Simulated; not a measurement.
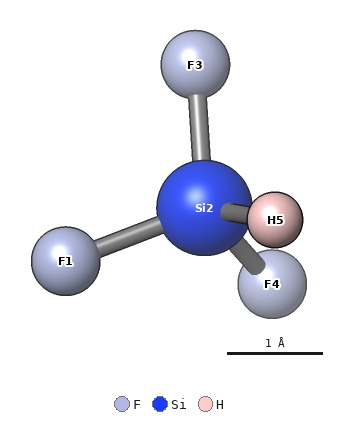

*The input geometry (ball-and-stick view, seen at a tilt; atoms are numbered from 1 in the order of the input).*

Bond lengths as drawn: F–Si 1.57 Å and H–Si 1.46 Å.

**SiHF3: geometry relaxation**

SiHF3, computed with CAM-B3LYP/DZP (Dunning-Hay), RKS, dispersion D3(BJ)-ATM.

The geometry comes from this level: PBE0-D4/def2-TZVP. Figures and captions count atoms from 1; the log counts them from 0 in places.

**The input**
```yaml
crystal:
  periodic: [false, false, false]
  atoms:
    - {symbol: F, position_ang: [-0.447100, -0.082200, 1.491300]}
    - {symbol: Si, position_ang: [0.040700, 0.001700, -0.001800]}
    - {symbol: F, position_ang: [-0.597100, 1.281400, -0.657200]}
    - {symbol: F, position_ang: [-0.495900, -1.263300, -0.767200]}
    - {symbol: H, position_ang: [1.499400, 0.062400, -0.065100]}
basis:
  gaussian:
    orbitals: DZP__Dunning-Hay_.json
    final_grid: {core_spheres: 5, valence_spheres: 4, degree: 11}
total_charge: 0
hamiltonian:
  xc: {name: CAM-B3LYP}
  dispersion: d3bjatm
  pseudopotentials: {relativity: none}
accuracy: low
relax:
  max_steps: 60
```

Launch command:
```bash
dft run molecule.yaml --threads 1 --pin off --max-ram 2610MiB --events-out events.jsonl --progress --plain --runs-dir runs
```

**The program's output**
```
The last accepted step is kept in runs//last_step.txt (removed where the run ends without a failure and the disk answers)
Functional definition: CAM-B3LYP
  name "CAM-B3LYP"
  parameter alpha = 0.19
  parameter beta = 0.46
  parameter omega = 0.33/bohr
  parameter ac = 0.81
  exchange = (1 - alpha - beta)*b88_x + beta*b88_x_sr(omega) + alpha*exact_x + beta*exact_x_lr(omega)
  correlation = (1 - ac)*vwn5_c + ac*lyp_c
724 factors; integrals over basis functions are off by at most 3.3e-4 eV
193 factors; integrals over basis functions are off by at most 2.5e-6 eV
mean field evaluation 1: about -16046.6811 eV, gradient 4.7e1 eV
mean field evaluation 2: about -16045.1698 eV, gradient 5.9e1 eV
mean field evaluation 4: about -16050.1333 eV, gradient 2.2e-1 eV
mean field evaluation 8: about -16050.1593 eV, gradient 8.9e-3 eV
mean field -16050.15929944 eV, -589.8324750659 hartree, gradient 1.9e-5 eV, S^2 0.000000; 0 other end points of the search recorded, 0 dependent functions left out
the calculation of the forces begins
reference -16050.15937384 eV, -589.8324777997 hartree; 21, 21 occupied and 52, 52 virtual orbitals, 724 factors
relax step   1: F+E_penalty+E_count = -16050.20412655 eV  Δ(F+E_penalty+E_count) = +0.000e0 eV  max|allowed force component| = 3.708e-1 eV/Å  Δτ_max = 0.0000 Å  (22 SCF iters, accepted)
these checks for a lower state are left out or cut short: starts, cluster_reference, orbital_swaps, neighbouring_geometries, increment
724 factors; integrals over basis functions are off by at most 3.4e-4 eV
193 factors; integrals over basis functions are off by at most 2.5e-6 eV
mean field evaluation 16: about -16050.1608 eV, gradient 1.9e-4 eV
mean field -16050.16080966 eV, -589.8325305654 hartree, gradient 6.3e-6 eV, S^2 0.000000; 0 other end points of the search recorded, 0 dependent functions left out
the calculation of the forces begins
reference -16050.16088399 eV, -589.8325332967 hartree; 21, 21 occupied and 52, 52 virtual orbitals, 724 factors
relax step   2: F+E_penalty+E_count = -16050.20563641 eV  Δ(F+E_penalty+E_count) = -1.510e-3 eV  max|allowed force component| = 1.533e-1 eV/Å  Δτ_max = 0.0052 Å  (23 SCF iters, accepted)
these checks for a lower state are left out or cut short: starts, cluster_reference, orbital_swaps, neighbouring_geometries, increment
724 factors; integrals over basis functions are off by at most 3.5e-4 eV
193 factors; integrals over basis functions are off by at most 2.5e-6 eV
mean field -16050.16115372 eV, -589.8325432091 hartree, gradient 6.4e-6 eV, S^2 0.000000; 0 other end points of the search recorded, 0 dependent functions left out
the calculation of the forces begins
reference -16050.16122800 eV, -589.8325459392 hartree; 21, 21 occupied and 52, 52 virtual orbitals, 724 factors
relax step   3: F+E_penalty+E_count = -16050.20597638 eV  Δ(F+E_penalty+E_count) = -3.400e-4 eV  max|allowed force component| = 1.381e-2 eV/Å  Δτ_max = 0.0020 Å  (24 SCF iters, accepted)
these checks for a lower state are left out or cut short: starts, cluster_reference, orbital_swaps, neighbouring_geometries, increment
724 factors; integrals over basis functions are off by at most 3.5e-4 eV
193 factors; integrals over basis functions are off by at most 2.5e-6 eV
mean field -16050.16116447 eV, -589.8325436042 hartree, gradient 5.4e-5 eV, S^2 0.000000; 0 other end points of the search recorded, 0 dependent functions left out
the calculation of the forces begins
reference -16050.16123877 eV, -589.8325463347 hartree; 21, 21 occupied and 52, 52 virtual orbitals, 724 factors
relax step   4: F+E_penalty+E_count = -16050.20598679 eV  Δ(F+E_penalty+E_count) = -1.041e-5 eV  max|allowed force component| = 6.267e-3 eV/Å  Δτ_max = 0.0005 Å  (19 SCF iters, accepted)
these checks for a lower state are left out or cut short: starts, cluster_reference, orbital_swaps, neighbouring_geometries, increment
724 factors; integrals over basis functions are off by at most 3.5e-4 eV
193 factors; integrals over basis functions are off by at most 2.5e-6 eV
mean field evaluation 32: about -16050.1612 eV, gradient 2.9e-5 eV
mean field -16050.16117097 eV, -589.8325438433 hartree, gradient 7.5e-5 eV, S^2 0.000000; 0 other end points of the search recorded, 0 dependent functions left out
the calculation of the forces begins
reference -16050.16124530 eV, -589.8325465747 hartree; 21, 21 occupied and 52, 52 virtual orbitals, 724 factors
relax step   5: F+E_penalty+E_count = -16050.20599337 eV  Δ(F+E_penalty+E_count) = -6.588e-6 eV  max|allowed force component| = 4.125e-3 eV/Å  Δτ_max = 0.0007 Å  (18 SCF iters, accepted)
these checks for a lower state are left out or cut short: starts, cluster_reference, orbital_swaps, neighbouring_geometries, increment
724 factors; integrals over basis functions are off by at most 3.5e-4 eV
193 factors; integrals over basis functions are off by at most 2.5e-6 eV
mean field -16050.16117175 eV, -589.8325438718 hartree, gradient 3.6e-5 eV, S^2 0.000000; 0 other end points of the search recorded, 0 dependent functions left out
the calculation of the forces begins
reference -16050.16124608 eV, -589.8325466034 hartree; 21, 21 occupied and 52, 52 virtual orbitals, 724 factors
relax step   6: F+E_penalty+E_count = -16050.20599418 eV  Δ(F+E_penalty+E_count) = -8.073e-7 eV  max|allowed force component| = 1.043e-3 eV/Å  Δτ_max = 0.0003 Å  (17 SCF iters, accepted)
```

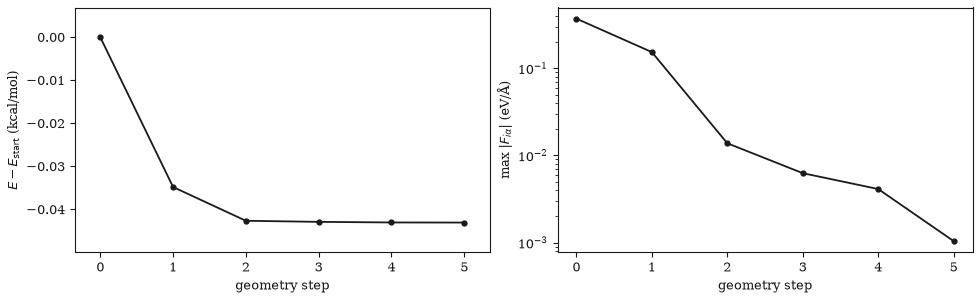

*Progress of the relaxation, step by step (the first geometry is step 0 here and step 1 in the log).*

The largest move after the best rigid fit is that of H5, 0.006 Å. By element the largest moves are H 0.006 Å, Si 0.005 Å, F 0.004 Å. Among the contacts that change: Si2–H5 1.461 → 1.451 Å. After 5 geometry steps the energy has fallen by 0.04 kcal/mol. Largest force component: 0.37 eV/Å at the start, 0.001 eV/Å at the end. (Atoms are counted from 1 in the order of the input.)

```
724 factors; integrals over basis functions are off by at most 3.5e-4 eV
193 factors; integrals over basis functions are off by at most 2.5e-6 eV
mean field -16050.16117175 eV, -589.8325438718 hartree, gradient 3.6e-5 eV, S^2 0.000000; 1 other end points of the search recorded, 0 dependent functions left out
the calculation of the forces begins
reference -16050.16124608 eV, -589.8325466034 hartree; 21, 21 occupied and 52, 52 virtual orbitals, 724 factors
Total energy: -16050.20606851 eV, -589.8341937974 hartree
Atom 0 at    -0.447031    -0.082227     1.491466 Å, force     0.000401     0.000046    -0.000735 eV/Å
Atom 1 at     0.045209     0.001982    -0.004279 Å, force    -0.001043    -0.000046     0.000206 eV/Å
Atom 2 at    -0.596592     1.284917    -0.656138 Å, force     0.000435    -0.000286     0.000261 eV/Å
Atom 3 at    -0.495146    -1.266844    -0.766414 Å, force     0.000410     0.000293     0.000286 eV/Å
Atom 4 at     1.493560     0.062171    -0.064635 Å, force    -0.000202    -0.000007    -0.000017 eV/Å
Dipole moment:     0.309207     0.013122    -0.019188 e Å
```

**Trajectory as extended XYZ (Å, eV, eV/Å), 6 frames, from step=1 to step=6**
```
5
Properties=species:S:1:pos:R:3:forces:R:3 step=1 energy=-16050.20413
F    -0.4471   -0.0822    1.4913   -0.0581  -0.0079   0.1278
Si    0.0407    0.0017   -0.0018    0.3708   0.0183  -0.0889
F    -0.5971    1.2814   -0.6572   -0.0561   0.0980  -0.0251
F    -0.4959   -1.2633   -0.7672   -0.0483  -0.0994  -0.0334
H     1.4994    0.0624   -0.0651   -0.2083  -0.0090   0.0196
5
Properties=species:S:1:pos:R:3:forces:R:3 step=2 energy=-16050.20564
F    -0.4457   -0.0822    1.4914   -0.0390  -0.0050   0.0791
Si    0.0432    0.0018   -0.0029    0.1533   0.0083  -0.0537
F    -0.5965    1.2826   -0.6572   -0.0323   0.0581  -0.0131
F    -0.4952   -1.2645   -0.7673   -0.0277  -0.0590  -0.0179
H     1.4943    0.0622   -0.0641   -0.0543  -0.0024   0.0056
5
Properties=species:S:1:pos:R:3:forces:R:3 step=3 energy=-16050.20598
F    -0.4459   -0.0822    1.4921   -0.0080  -0.0005   0.0035
Si    0.0450    0.0020   -0.0039    0.0049   0.0008  -0.0138
F    -0.5968    1.2842   -0.6571   -0.0014   0.0041   0.0060
F    -0.4954   -1.2660   -0.7673   -0.0011  -0.0047   0.0057
H     1.4931    0.0621   -0.0638    0.0056   0.0003  -0.0014
5
Properties=species:S:1:pos:R:3:forces:R:3 step=4 energy=-16050.20599
F    -0.4463   -0.0822    1.4920   -0.0029   0.0000  -0.0027
Si    0.0452    0.0020   -0.0040   -0.0022   0.0002  -0.0063
F    -0.5968    1.2844   -0.6568    0.0013   0.0008   0.0051
F    -0.4954   -1.2663   -0.7671    0.0013  -0.0012   0.0050
H     1.4934    0.0621   -0.0640    0.0025   0.0002  -0.0011
5
Properties=species:S:1:pos:R:3:forces:R:3 step=5 energy=-16050.20599
F    -0.4469   -0.0822    1.4915    0.0007   0.0001  -0.0020
Si    0.0453    0.0020   -0.0042   -0.0041  -0.0001  -0.0003
F    -0.5967    1.2847   -0.6563    0.0016   0.0000   0.0014
F    -0.4953   -1.2667   -0.7666    0.0016   0.0000   0.0014
H     1.4936    0.0622   -0.0645    0.0002   0.0000  -0.0005
5
Properties=species:S:1:pos:R:3:forces:R:3 step=6 energy=-16050.20599
F    -0.4470   -0.0822    1.4915    0.0004   0.0000  -0.0007
Si    0.0452    0.0020   -0.0043   -0.0010   0.0000   0.0002
F    -0.5966    1.2849   -0.6561    0.0004  -0.0003   0.0003
F    -0.4951   -1.2668   -0.7664    0.0004   0.0003   0.0003
H     1.4936    0.0622   -0.0646   -0.0002   0.0000   0.0000
```

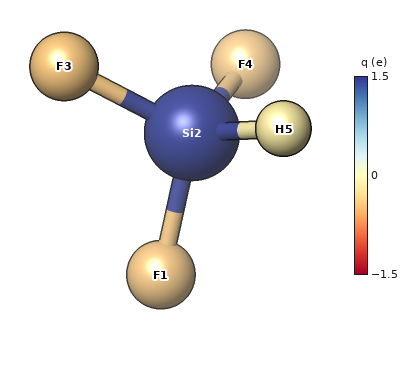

*Mulliken charges, as the colour of each atom (ball-and-stick view, seen at a tilt; atoms are numbered from 1 in the order of the input).*

By element: F −0.44, Si +1.45 and H −0.14 e.

**Key numbers**

```json
{"quantity": "outcome", "value": "converged"}
{"quantity": "total energy", "value": "−589.834194 hartree"}
{"quantity": "SCF energy", "value": "−589.832547 hartree"}
{"quantity": "dispersion energy", "value": "−0.001647 hartree"}
{"quantity": "basis functions", "value": "73"}
{"quantity": "largest force", "value": "0.001 eV/Å"}
{"quantity": "SCF solution under orbital rotations", "value": "stable"}
{"quantity": "dipole moment", "value": "1.49 D"}
{"quantity": "hardware", "value": "1 thread of Arm Neoverse N1, 54 GiB of memory available, shared host"}
{"quantity": "wall time", "value": "16 s"}
{"quantity": "peak memory", "value": "0.15 GiB"}
```

The input asks for low accuracy.
